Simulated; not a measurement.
# LiMo2: one candidate structure, part 3 of 4

Aim: relax LiMo2 from this start, cadmium chloride type (R-3m, No. 166), and see where it ends.

DFT PBE, scalar-relativistic, plane waves, PAW. The steps go on from the part before.

### 4 Relaxing cell and atoms

File input.yaml:

```yaml
crystal:
  lattice:
    - [1.5316183188, 0.8842802487, 6.5246078028]
    - [-1.5316183188, 0.8842802487, 6.5246078028]
    - [0.0, -1.7685604974, 6.5246078028]
  atoms:
    - { symbol: Li, position: [0.0, 0.0, 0.0] }
    - { symbol: Mo, position: [0.7897892859, 0.7897892859, 0.7897892859] }
    - { symbol: Mo, position: [0.2102107141, 0.2102107141, 0.2102107141] }
basis:
  ecutwfc: 420
kpoints:
  mp_grid: { grid: [18, 18, 18] }
hamiltonian:
  xc: pbe
scf:
  occupations: { method: gaussian, width: 0.1 }
output:
  forces: true
  stress: true
  eigenvalues: true
  write_density: true
  write_potential: true
  elf: true
  volumetric_format: npy
relax:
  adjacent_minimum: "off"
  f_tol: 0.01
  max_steps: 80
  cell: { stress_tol: 0.05 }
```

On the command line:

```
$ dft run input.yaml --threads 1 --pin off --max-ram 2560MiB --backend cpu --events-out ev --progress --plain --runs-dir out
```

Standard output:

```text
Warning: RAYON_NUM_THREADS=1 ignored (pool sized by the plan → 1); use --threads N
basis.fft_grid_basis auto: the FFT boxes are laid along the combinations [[1, -1, 0], [0, 1, 0], [0, -1, 1]] of the cell's own vectors, 3.063, 6.760 and 3.063 Å long. The dense box has 24×48×24 points. Along the cell's own vectors, as sized, it would have 48×48×48, 4.00 times as many. Of the 12 symmetry operations that the crystal satisfies within crystal.symmetry.tolerance (time reversal apart; of a slab, those that keep its plane) the dense box along the cell's own vectors carries 12, and the one as laid loses 8 of those. basis.fft_grid_basis: typed keeps the cell's own vectors: state it where this run's energies or levels are differenced outside the engine with another run's, or held beside a run that keeps those vectors. Those combinations have planes normal to reciprocal vector 3, as the cell's own vectors have. Each planar average written beside output.write_density, output.write_potential has a row for each plane of the box: 24. The volumetric files lie along those combinations, not along the cell's own vectors: a cube or XSF file states them, and fields.json those of NumPy files.
Engine: dft, aarch64-unknown-linux-gnu
Pseudopotentials: kind: paw
Pseudopotential: Li, paw, valence charge 3, recommended cutoff 420 eV (normal), Li.paw
Pseudopotential: Mo, paw, valence charge 14, recommended cutoff 420 eV (normal), Mo.paw
Functional definition: PBE
  parameter kappa = 0.804
  parameter beta = 0.06672455060314922
  exchange = pbe_x(kappa = kappa, mu = beta*pi^2/3)
  correlation = pbe_c(beta = beta)
Crystal: 3 atoms, lattice volume = 53.021 Å³
Basis set: ecut = 420 eV, 1053 PW (Γ), FFT grids on a1−a2, a2, −a2+a3, exchange–correlation on 48×96×48 points (8 copies of the dense FFT grid, shifted against one another)
Bands: 20, of which v1, the nominal top of the filled ones, is band 16 counted from 1 (15 counted from 0)
Symmetry: 12 space group operations
Space group: R-3m (ITA 166), of the structure as read, at distance tolerance 3.8e-5 Å
k-points: 580 of 5832
Non-local potential: Li, projectors of the file, l = 0: 3, l = 1: 2, l = 2: 1
Non-local potential: Mo, projectors of the file, l = 0: 3, l = 1: 2, l = 2: 2, l = 3: 1
PAW form: soft (Blöchl's): semilocal exchange-correlation on the pseudo side does not see the compensation charge
PAW one-centre angular grid: Li, 110 points (default); XC on 64 Gauss nodes
PAW one-centre angular grid: Mo, 590 points (default); XC on 64 Gauss nodes
Initial density: superposition of atomic densities (neutral atoms: chi_scale 0, normalization atom), corrected by the library's trained network
Initial wavefunctions: pseudopotential atomic-orbital guess
Functional: x = pbe(κ = 0.804, μ = 0.2195149727645171), c = pbe(β = 0.06672455060314922)
SCF iter   1: F=—  HF=-10115.157058 eV  |F-HF|=—  |Δ(HF+E_count)|=         —  Δρ=5.98e-3  dr2=9.25e-3  ethr=1.77e-3  ⟨swp⟩=5.1  Hψ=49580  notcnv=0
preconditioner: auto → Kerker (q_TF=auto, 2.495 Å⁻¹)  [metal: Δε(μ)=0.013 eV  Ē_g=4.089 eV  σ=0.100 eV  W_gap=0.07  n_scr=16 (ndim 8)  ℏωp=18.4 eV  f_vac=0.000  D(μ)=1.58/eV (n_scr^D=4)]
SCF iter   2: F=—  HF=-10115.157245 eV  |F-HF|=—  |Δ(HF+E_count)|=   1.87e-4  Δρ=3.40e-3  dr2=4.04e-3  ethr=2.98e-5  ⟨swp⟩=1.5  Hψ=16929  notcnv=0
SCF iter   3: F=—  HF=-10115.156985 eV  |F-HF|=—  |Δ(HF+E_count)|=   2.60e-4  Δρ=4.65e-4  dr2=4.96e-4  ethr=1.30e-5  ⟨swp⟩=2.2  Hψ=15906  notcnv=0
SCF iter   4: F=—  HF=-10115.156924 eV  |F-HF|=—  |Δ(HF+E_count)|=   6.08e-5  Δρ=1.46e-4  dr2=2.36e-5  ethr=1.60e-6  ⟨swp⟩=2.0  Hψ=12798  notcnv=0
SCF iter   5: F=—  HF=-10115.156912 eV  |F-HF|=—  |Δ(HF+E_count)|=   1.18e-5  Δρ=5.03e-5  dr2=2.19e-6  ethr=7.61e-8  ⟨swp⟩=2.3  Hψ=14319  notcnv=0
SCF iter   6: F=—  HF=-10115.156912 eV  |F-HF|=—  |Δ(HF+E_count)|=   2.58e-7  Δρ=1.25e-5  dr2=1.03e-7  ethr=7.07e-9  ⟨swp⟩=2.0  Hψ=13585  notcnv=0
SCF iter   7: F=-10115.156912 eV  HF=-10115.156912 eV  |F-HF|=7.09e-11  |Δ(HF+E_count)|=   2.40e-9  Δρ=2.91e-6  dr2=4.76e-9  ethr=3.23e-10  ⟨swp⟩=7.6  Hψ=63519  notcnv=0
SCF 1 converged in 7 iterations: F = -10115.156912 eV  dr2 = 4.76e-9
relax step   1: F+E_penalty+E_count = -10115.15691210 eV  Δ(F+E_penalty+E_count) = +0.000e0 eV  max|allowed force component| = 1.007e-1 eV/Å  Δτ_max = 0.0000 Å  P = +0.224 GPa  Ω = 53.021 Å³  (7 SCF iters, dr2 threshold 1.00e-7 eV, accepted)
Crystal: 3 atoms, lattice volume = 53.795 Å³
Basis set: ecut = 420 eV, 1065 PW (Γ), FFT grids on a1−a2, a2, −a2+a3, exchange–correlation on 48×96×48 points (8 copies of the dense FFT grid, shifted against one another)
Initial density: handed on by an earlier stage of this run
Initial wavefunctions: those handed on with the density
iter 1 solved again at ethr=1.39e-5 eV; its pass at ethr=3.10e-3 eV (dr2=4.30e-3 eV) is discarded
SCF iter   1: F=—  HF=-10115.157442 eV  |F-HF|=—  |Δ(HF+E_count)|=         —  Δρ=1.93e-3  dr2=4.54e-3  ethr=1.39e-5  ⟨swp⟩=2.0  Hψ=61008  notcnv=0
preconditioner: auto → Kerker (q_TF=auto, 2.489 Å⁻¹)  [metal: Δε(μ)=0.014 eV  Ē_g=4.072 eV  σ=0.100 eV  W_gap=0.08  n_scr=16 (ndim 8)  ℏωp=18.3 eV  f_vac=0.000  D(μ)=1.40/eV (n_scr^D=4)]
SCF iter   2: F=—  HF=-10115.156994 eV  |F-HF|=—  |Δ(HF+E_count)|=   4.49e-4  Δρ=1.13e-3  dr2=1.71e-3  ethr=1.39e-5  ⟨swp⟩=1.0  Hψ=11600  notcnv=0
SCF iter   3: F=—  HF=-10115.156735 eV  |F-HF|=—  |Δ(HF+E_count)|=   2.59e-4  Δρ=1.77e-4  dr2=6.01e-5  ethr=5.51e-6  ⟨swp⟩=2.0  Hψ=12741  notcnv=0
SCF iter   4: F=—  HF=-10115.156714 eV  |F-HF|=—  |Δ(HF+E_count)|=   2.12e-5  Δρ=6.69e-5  dr2=2.39e-6  ethr=1.94e-7  ⟨swp⟩=2.0  Hψ=12747  notcnv=0
iter 5 did not close the SCF: its close was put off for the readings that it lacked (scf_convergence_deferred on its scf_iter line)
SCF iter   5: F=-10115.156714 eV  HF=-10115.156714 eV  |F-HF|=7.25e-9  |Δ(HF+E_count)|=   7.78e-8  Δρ=1.35e-5  dr2=9.95e-8  ethr=7.72e-9  ⟨swp⟩=2.0  Hψ=14025  notcnv=0
SCF iter   6: F=-10115.156714 eV  HF=-10115.156714 eV  |F-HF|=1.79e-9  |Δ(HF+E_count)|=  6.84e-10  Δρ=3.33e-6  dr2=6.74e-9  ethr=3.21e-10  ⟨swp⟩=5.1  Hψ=69417  notcnv=0
SCF 2 converged in 6 iterations: F = -10115.156714 eV  dr2 = 6.74e-9
relax step   2: F+E_penalty+E_count = -10115.15671359 eV  Δ(F+E_penalty+E_count) = +1.985e-4 eV  max|allowed force component| = 1.547e-2 eV/Å  Δτ_max = 0.0079 Å  P = -0.832 GPa  Ω = 53.795 Å³  energy of the carried Pulay correction = -1.382e-4 eV  (6 SCF iters, dr2 threshold 3.00e-7 eV, rejected (line search))
Crystal: 3 atoms, lattice volume = 53.329 Å³
iter 1 solved again at ethr=4.19e-6 eV; its pass at ethr=3.10e-3 eV (dr2=1.30e-3 eV) is discarded
SCF iter   1: F=—  HF=-10115.158671 eV  |F-HF|=—  |Δ(HF+E_count)|=         —  Δρ=9.16e-4  dr2=1.10e-3  ethr=4.19e-6  ⟨swp⟩=2.0  Hψ=59441  notcnv=0
preconditioner: auto → Kerker (q_TF=auto, 2.492 Å⁻¹)  [metal: Δε(μ)=0.019 eV  Ē_g=4.091 eV  σ=0.100 eV  W_gap=0.11  n_scr=16 (ndim 8)  ℏωp=18.3 eV  f_vac=0.000  D(μ)=1.42/eV (n_scr^D=4)]
SCF iter   2: F=—  HF=-10115.158560 eV  |F-HF|=—  |Δ(HF+E_count)|=   1.10e-4  Δρ=5.38e-4  dr2=4.00e-4  ethr=3.54e-6  ⟨swp⟩=1.0  Hψ=11604  notcnv=0
SCF iter   3: F=—  HF=-10115.158496 eV  |F-HF|=—  |Δ(HF+E_count)|=   6.48e-5  Δρ=1.02e-4  dr2=2.34e-5  ethr=1.29e-6  ⟨swp⟩=2.0  Hψ=12493  notcnv=0
SCF iter   4: F=—  HF=-10115.158483 eV  |F-HF|=—  |Δ(HF+E_count)|=   1.25e-5  Δρ=4.43e-5  dr2=1.39e-6  ethr=7.56e-8  ⟨swp⟩=2.0  Hψ=12491  notcnv=0
SCF iter   5: F=—  HF=-10115.158483 eV  |F-HF|=—  |Δ(HF+E_count)|=   2.93e-7  Δρ=1.13e-5  dr2=1.06e-7  ethr=4.48e-9  ⟨swp⟩=2.1  Hψ=15162  notcnv=0
SCF iter   6: F=—  HF=-10115.158483 eV  |F-HF|=—  |Δ(HF+E_count)|=   1.26e-8  Δρ=2.81e-6  dr2=5.01e-9  ethr=3.43e-10  ⟨swp⟩=2.6  Hψ=18508  notcnv=0
SCF iter   7: F=—  HF=-10115.158483 eV  |F-HF|=—  |Δ(HF+E_count)|=  5.71e-10  Δρ=6.17e-7  dr2=4.86e-10  ethr=1.62e-11  ⟨swp⟩=2.0  Hψ=17730  notcnv=0
SCF iter   8: F=-10115.158483 eV  HF=-10115.158483 eV  |F-HF|=7.28e-12  |Δ(HF+E_count)|=  4.18e-11  Δρ=1.54e-7  dr2=2.10e-11  ethr=1.00e-12  ⟨swp⟩=4.1  Hψ=49176  notcnv=0
SCF 3 converged in 8 iterations: F = -10115.158483 eV  dr2 = 2.10e-11
relax step   3: F+E_penalty+E_count = -10115.15848281 eV  Δ(F+E_penalty+E_count) = -1.571e-3 eV  max|allowed force component| = 1.601e-2 eV/Å  Δτ_max = 0.0041 Å  P = -0.107 GPa  Ω = 53.329 Å³  energy of the carried Pulay correction = -5.522e-5 eV  (8 SCF iters, accepted)
Crystal: 3 atoms, lattice volume = 53.281 Å³
iter 1 solved again at ethr=3.94e-9 eV; its pass at ethr=3.10e-3 eV (dr2=1.22e-6 eV) is discarded
SCF iter   1: F=—  HF=-10115.158512 eV  |F-HF|=—  |Δ(HF+E_count)|=         —  Δρ=6.14e-5  dr2=1.26e-6  ethr=3.94e-9  ⟨swp⟩=3.6  Hψ=68349  notcnv=0
preconditioner: auto → Kerker (q_TF=auto, 2.493 Å⁻¹)  [metal: Δε(μ)=0.006 eV  Ē_g=4.096 eV  σ=0.100 eV  W_gap=0.04  n_scr=16 (ndim 8)  ℏωp=18.3 eV  f_vac=0.000  D(μ)=1.42/eV (n_scr^D=4)]
SCF iter   2: F=—  HF=-10115.158504 eV  |F-HF|=—  |Δ(HF+E_count)|=   7.98e-6  Δρ=3.41e-5  dr2=4.03e-7  ethr=3.94e-9  ⟨swp⟩=1.2  Hψ=12014  notcnv=0
iter 3 did not close the SCF: its close was put off for the readings that it lacked (scf_convergence_deferred on its scf_iter line)
SCF iter   3: F=-10115.158504 eV  HF=-10115.158504 eV  |F-HF|=4.81e-9  |Δ(HF+E_count)|=   1.17e-8  Δρ=4.23e-6  dr2=1.39e-8  ethr=1.30e-9  ⟨swp⟩=2.5  Hψ=16318  notcnv=0
iter 4 did not close the SCF: its close was put off for the readings that it lacked (scf_convergence_deferred on its scf_iter line)
SCF iter   4: F=-10115.158504 eV  HF=-10115.158504 eV  |F-HF|=9.53e-10  |Δ(HF+E_count)|=   1.75e-9  Δρ=1.00e-6  dr2=1.65e-9  ethr=4.48e-11  ⟨swp⟩=2.0  Hψ=14892  notcnv=0
iter 5 did not close the SCF: its close was put off for the readings that it lacked (scf_convergence_deferred on its scf_iter line)
SCF iter   5: F=-10115.158504 eV  HF=-10115.158504 eV  |F-HF|=1.00e-10  |Δ(HF+E_count)|=  1.80e-10  Δρ=2.99e-7  dr2=1.60e-10  ethr=5.32e-12  ⟨swp⟩=2.0  Hψ=12449  notcnv=0
SCF iter   6: F=-10115.158504 eV  HF=-10115.158504 eV  |F-HF|=7.28e-12  |Δ(HF+E_count)|=  2.73e-11  Δρ=6.25e-8  dr2=7.48e-12  ethr=1.00e-12  ⟨swp⟩=4.0  Hψ=47655  notcnv=0
SCF 4 converged in 6 iterations: F = -10115.158504 eV  dr2 = 7.48e-12
relax step   4: F+E_penalty+E_count = -10115.15850375 eV  Δ(F+E_penalty+E_count) = -2.094e-5 eV  max|allowed force component| = 1.049e-2 eV/Å  Δτ_max = 0.0003 Å  P = +0.039 GPa  Ω = 53.281 Å³  energy of the carried Pulay correction = -4.674e-5 eV  (6 SCF iters, accepted)
Crystal: 3 atoms, lattice volume = 53.273 Å³
iter 1 solved again at ethr=1.18e-8 eV; its pass at ethr=3.10e-3 eV (dr2=3.66e-6 eV) is discarded
SCF iter   1: F=—  HF=-10115.158518 eV  |F-HF|=—  |Δ(HF+E_count)|=         —  Δρ=8.33e-5  dr2=3.74e-6  ethr=1.18e-8  ⟨swp⟩=2.9  Hψ=58858  notcnv=0
preconditioner: auto → Kerker (q_TF=auto, 2.493 Å⁻¹)  [metal: Δε(μ)=0.008 eV  Ē_g=4.095 eV  σ=0.100 eV  W_gap=0.05  n_scr=16 (ndim 8)  ℏωp=18.3 eV  f_vac=0.000  D(μ)=1.42/eV (n_scr^D=4)]
SCF iter   2: F=—  HF=-10115.158509 eV  |F-HF|=—  |Δ(HF+E_count)|=   8.30e-6  Δρ=4.56e-5  dr2=1.35e-6  ethr=1.18e-8  ⟨swp⟩=1.0  Hψ=11600  notcnv=0
SCF iter   3: F=—  HF=-10115.158509 eV  |F-HF|=—  |Δ(HF+E_count)|=   1.52e-7  Δρ=7.34e-6  dr2=1.25e-7  ethr=4.36e-9  ⟨swp⟩=1.9  Hψ=12242  notcnv=0
SCF iter   4: F=—  HF=-10115.158509 eV  |F-HF|=—  |Δ(HF+E_count)|=   2.62e-8  Δρ=3.46e-6  dr2=7.79e-9  ethr=4.04e-10  ⟨swp⟩=1.9  Hψ=12248  notcnv=0
iter 5 did not close the SCF: its close was put off for the readings that it lacked (scf_convergence_deferred on its scf_iter line)
SCF iter   5: F=-10115.158509 eV  HF=-10115.158509 eV  |F-HF|=3.64e-12  |Δ(HF+E_count)|=   1.05e-9  Δρ=6.37e-7  dr2=1.98e-10  ethr=2.51e-11  ⟨swp⟩=2.6  Hψ=17751  notcnv=0
SCF iter   6: F=-10115.158509 eV  HF=-10115.158509 eV  |F-HF|=1.09e-11  |Δ(HF+E_count)|=  9.09e-12  Δρ=1.76e-7  dr2=1.95e-11  ethr=1.00e-12  ⟨swp⟩=3.8  Hψ=49940  notcnv=0
SCF 5 converged in 6 iterations: F = -10115.158509 eV  dr2 = 1.95e-11
relax step   5: F+E_penalty+E_count = -10115.15850923 eV  Δ(F+E_penalty+E_count) = -5.484e-6 eV  max|allowed force component| = 1.177e-3 eV/Å  Δτ_max = 0.0005 Å  P = -0.001 GPa  Ω = 53.273 Å³  energy of the carried Pulay correction = -4.524e-5 eV  (6 SCF iters, accepted)
Initial wavefunctions: pseudopotential atomic-orbital guess (no wavefunctions were taken with the density)
iter 1 solved again at ethr=9.54e-7 eV; its pass at ethr=3.10e-3 eV (dr2=2.96e-4 eV) is discarded
SCF iter   1: F=—  HF=-10115.158550 eV  |F-HF|=—  |Δ(HF+E_count)|=         —  Δρ=6.44e-5  dr2=5.75e-8  ethr=9.54e-7  ⟨swp⟩=3.0  Hψ=77000  notcnv=0
eigensolver tolerance schedule: the retry pair's looser diagonalisation over-reported the residual by 5143.11 of it (diagonalisation noise at an unbounded share of the residual, at the tolerance the schedule requests for it); recorded, not acted on — ethr = c·dr2/N_el stays at c = 1.0e-1
preconditioner: auto → Kerker (q_TF=auto, 2.493 Å⁻¹)  [metal: Δε(μ)=0.009 eV  Ē_g=4.095 eV  σ=0.100 eV  W_gap=0.05  n_scr=16 (ndim 8)  ℏωp=18.3 eV  f_vac=0.000  D(μ)=1.42/eV (n_scr^D=4)]
SCF iter   2: F=—  HF=-10115.158549 eV  |F-HF|=—  |Δ(HF+E_count)|=   2.39e-7  Δρ=3.27e-5  dr2=1.45e-8  ethr=1.85e-10  ⟨swp⟩=2.1  Hψ=20076  notcnv=0
SCF iter   3: F=—  HF=-10115.158552 eV  |F-HF|=—  |Δ(HF+E_count)|=   2.69e-6  Δρ=1.27e-6  dr2=1.38e-10  ethr=4.69e-11  ⟨swp⟩=2.1  Hψ=17611  notcnv=0
iter 4 did not close the SCF: its close was put off for the readings that it lacked (scf_convergence_deferred on its scf_iter line)
SCF iter   4: F=-10115.158552 eV  HF=-10115.158552 eV  |F-HF|=1.27e-11  |Δ(HF+E_count)|=   3.50e-9  Δρ=1.72e-7  dr2=2.11e-11  ethr=1.00e-12  ⟨swp⟩=1.1  Hψ=11893  notcnv=0
iter 5 did not close the SCF: its close was put off for the readings that it lacked (scf_convergence_deferred on its scf_iter line)
SCF iter   5: F=-10115.158552 eV  HF=-10115.158552 eV  |F-HF|=1.82e-12  |Δ(HF+E_count)|=    0.00e0  Δρ=2.44e-8  dr2=4.41e-13  ethr=1.00e-12  ⟨swp⟩=1.0  Hψ=11600  notcnv=0
iter 6 did not close the SCF: its close was put off for the readings that it lacked (scf_convergence_deferred on its scf_iter line)
SCF iter   6: F=-10115.158552 eV  HF=-10115.158552 eV  |F-HF|=0.00e0  |Δ(HF+E_count)|=  1.82e-12  Δρ=7.22e-9  dr2=4.41e-14  ethr=1.00e-12  ⟨swp⟩=1.0  Hψ=11600  notcnv=0
iter 7 did not close the SCF: its close was put off for the readings that it lacked (scf_convergence_deferred on its scf_iter line)
SCF iter   7: F=-10115.158552 eV  HF=-10115.158552 eV  |F-HF|=0.00e0  |Δ(HF+E_count)|=    0.00e0  Δρ=1.78e-9  dr2=2.48e-15  ethr=1.00e-12  ⟨swp⟩=1.0  Hψ=11600  notcnv=0
SCF iter   8: F=-10115.158552 eV  HF=-10115.158552 eV  |F-HF|=3.64e-12  |Δ(HF+E_count)|=  3.64e-12  Δρ=5.85e-10  dr2=3.24e-16  ethr=1.00e-12  ⟨swp⟩=2.0  Hψ=29409  notcnv=0
SCF 6 converged in 8 iterations: F = -10115.158552 eV  dr2 = 3.24e-16
relax step   6: F+E_penalty+E_count = -10115.15855200 eV  Δ(F+E_penalty+E_count) = -4.276e-5 eV  max|allowed force component| = 1.200e-3 eV/Å  Δτ_max = 0.0000 Å  P = -0.001 GPa  Ω = 53.273 Å³  stress off target by 3.15e-3 GPa  SCF on the basis re-selected at this cell (its energy is not comparable with the rows above)  (8 SCF iters)
basis re-selected at this cell: Δ(F+E_penalty+E_count) = -4.276e-5 eV, ΔP = -0.000 GPa vs the last step (what re-selecting the basis moved, of the pressure what is left beyond the Pulay correction that the steps carried, after the strain that the cell walked since its last selection, with what the two solves' SCF thresholds leave and, on support functions, any second-order correction that the steps lacked; it is no measure of the basis error at this ecutwfc). This SCF's stress stands 3.15e-3 GPa from its target on what of the cell is left free (relax.cell.stress_tol is 5.00e-2 GPa) and its largest allowed force component is 1.20e-3 eV/Å (relax.f_tol is 1.00e-2 eV/Å): within both
SCF converged after 8 iterations
Free energy (F): -10115.158552 eV
Harris-Foulkes:  -10115.158552 eV  (|F-HF|=3.64e-12)
Internal energy: -10115.151432 eV  (E = F + TS)
E sigma→0 (E₀):  -10115.154992 eV
Entropy (-TS):   -0.007120 eV (-2.373 meV/atom)
Fermi energy:    12.376006 eV
--- Per-component energies (eV) ---
  E_band       = -399.821924
  E_kinetic    = 904.036915
  E_local      = -3417.471725  (includes V_loc(G=0)·N_el)
  E_nonlocal   = 256.253208
  E_hartree    = 1314.534279
  E_xc         = -375.833961
  E_vxc        = -469.309076  (∫ρ·V_xc dr)
  E_paw        = -6424.866059  (= ΣΔE_a)
  E_vpaw       = -302.399904  (= ΣTr[D̂ρ^β])
  E_aug_tail   = 0.000100  (compensation charges beyond the density's cutoff)
  E_ewald      = -2371.804189
  E_smearing   = -0.007120  (= −TS)
  E_closure    = -0.000000  (closes the sum)
  Σ components = -10115.158552   (vs F -10115.158552, Δ=0.00e0)
--- Forces (eV/Å), atoms counted from 1 ---
  atom   1  Li     0.00000000     0.00000000     0.00000000
  atom   2  Mo    -0.00000000    -0.00000000     0.00120016
  atom   3  Mo     0.00000000     0.00000000    -0.00120016
  max |Σ_I F_I| component: 0.00e0 eV/Å
--- Stress (GPa, compression-positive) ---
       -0.003153       0.000000       0.000000
        0.000000      -0.003153       0.000000
        0.000000       0.000000       0.002987
  P = ⅓ Tr σ = -0.0011 GPa (-0.011 kbar)
--- Band table (eV; the first three rows and the last of 580) ---
  k-point 0: bands = ["-48.6513", "-48.1185", "-33.3123", "-23.2288", "-22.5462", "-22.5462", "-21.9585", "-21.9585", "-21.8553", "6.6648", "7.6983", "10.3640", "10.3640", "10.4777", "10.4777", "10.6910", "11.3335", "14.3561", "14.3561", "15.4945"]
  k-point 1: bands = ["-48.6462", "-48.1205", "-33.3120", "-23.2280", "-22.5767", "-22.5547", "-21.9649", "-21.9567", "-21.8440", "6.7530", "7.7691", "10.2187", "10.2621", "10.3870", "10.5517", "10.8823", "11.5210", "14.2995", "14.3448", "15.1085"]
  k-point 2: bands = ["-48.6310", "-48.1264", "-33.3109", "-23.2264", "-22.6576", "-22.5784", "-21.9831", "-21.9520", "-21.8174", "7.0092", "7.9677", "9.9232", "9.9796", "10.4531", "10.7658", "11.1457", "11.9050", "14.0381", "14.3309", "14.6676"]
  k-point 579: bands = ["-48.6513", "-48.1186", "-33.3123", "-23.2288", "-22.5462", "-22.5462", "-21.9585", "-21.9585", "-21.8553", "6.9364", "7.6820", "9.2903", "10.3701", "10.3701", "10.4839", "10.4839", "12.6415", "14.3329", "14.3329", "16.1024"]
--- Relaxed structure (5 steps of the walk, 4 accepted, 1 SCFs on fresh bases) ---
  F+E_penalty+E_count = -10115.15855200 eV   max|allowed force component| = 1.200e-3 eV/Å   (the final SCF, on the basis selected at the relaxed cell)
  cell:  # Å, volume = 53.2728 Å³
    - [1.5382506078433846, 0.8881094025194837, 6.499214400577604]
    - [-1.5382506078433846, 0.8881094025194837, 6.499214400577604]
    - [5.517592898470735e-34, -1.7762188050389673, 6.499214400577604]
  atoms:
    - { symbol: Li, position: [-1.3847603376510327e-20, -1.3847603376510327e-20, -1.3847603376510345e-20] }
    - { symbol: Mo, position: [0.7899858070629725, 0.7899858070629725, 0.7899858070629725] }
    - { symbol: Mo, position: [0.21001419293702728, 0.21001419293702728, 0.21001419293702728] }
```

Run time: 3.5 min. Hardware: 1 thread of Arm Neoverse V1, shared host; peak memory 0.76 GiB.

Step by step:

```csv
step,energy from step 1 (eV/cell),largest force component (eV/Å),pressure (GPa),volume (Å³)
1,0.0000,0.1007,0.22,53.02
2,0.0002,0.0155,-0.83,53.79
3,-0.0016,0.0160,-0.11,53.33
4,-0.0016,0.0105,0.04,53.28
5,-0.0016,0.0012,0.00,53.27
6,-0.0016,0.0012,0.00,53.27
```

Step 1 is the start. Step 6 repeats the geometry before it on a plane-wave basis chosen anew for that cell, so its energy need not be comparable with the rows above. Step 2 was tried and not accepted.

Lengths and angles in the start's conventional setting:

|  | before | after | change |
| --- | --- | --- | --- |
| a (Å) | 3.063 | 3.077 | +0.4 % |
| b (Å) | 3.063 | 3.077 | +0.4 % |
| c (Å) | 19.574 | 19.498 | -0.4 % |
| volume (Å³/atom) | 17.67 | 17.76 | +0.5 % |
| shortest distance (Å) | 2.456 | 2.452 | -0.2 % |
| space group (0.01 Å) | R-3m | R-3m | same |

The run keeps the 12 symmetry operations of the start, so it could not have lowered the symmetry.

The maps below are laid out on this run's own conventional cell (a, b, c = 3.077, 3.077, 19.498 Å).

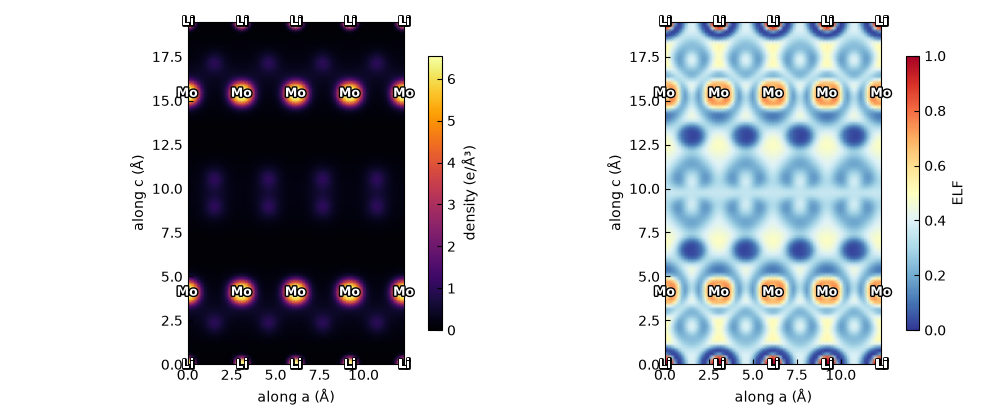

Density (left) and ELF (right) in a lattice plane of the grid's cell (edges 3.08 and 19.50 Å, at 0.000 of the third edge), which holds Li and Mo. Only atoms in the plane are labelled; the density scale stops at 6.55 e/Å³. Both are smooth fields of the valence electrons: close to the nuclei they are not physical.

Maxima of ELF outside the ion cores: 0.52 beside Li, off the lines to its neighbours, 1.6 Å from Li; 0.52 between the atoms, 1.8 Å from Mo; 0.46 on the Mo–Mo line, 1.6 Å from Mo.

(Continued in part 4 of 4.)
